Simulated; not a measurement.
# Structure of MgSnO₃

MgSnO₃, orthorhombic, space group Imma (No. 74); a = 5.583 Å, b = 7.830 Å and c = 5.223 Å. The picture shows the structure after relaxing cell and atoms with PBEsol.

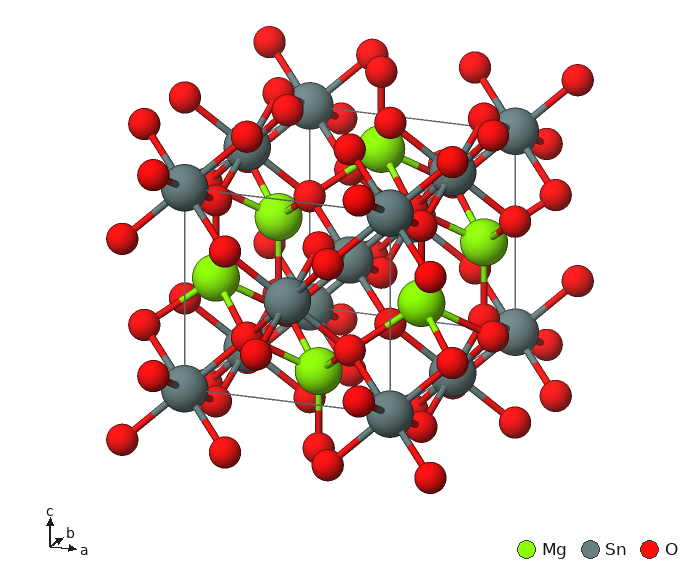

Thin lines mark the conventional cell. Atoms beyond the cell are drawn where they complete the neighbours of those inside.

Around each Mg lie five O, one at 2.01 Å and four at 2.16 Å. Around each Sn lie six O, at the corners of an octahedron, 2.03–2.14 Å away. The SnO₆ octahedra share corners with one another. Taken together, the bonds run through the whole crystal in three dimensions.

The conventional cell holds 4 formula units in 228.4 Å³, which makes a density of 5.56 g/cm³. This arrangement was built for the calculation; it isn't taken from a measured crystal.

Cost of the run (cell relaxation, PBEsol, MgSnO3, 10 atoms, k-mesh 6×6×6, cutoff 420 eV): 2.5 min of wall time on 8 threads of Arm Neoverse V2, overloaded host.
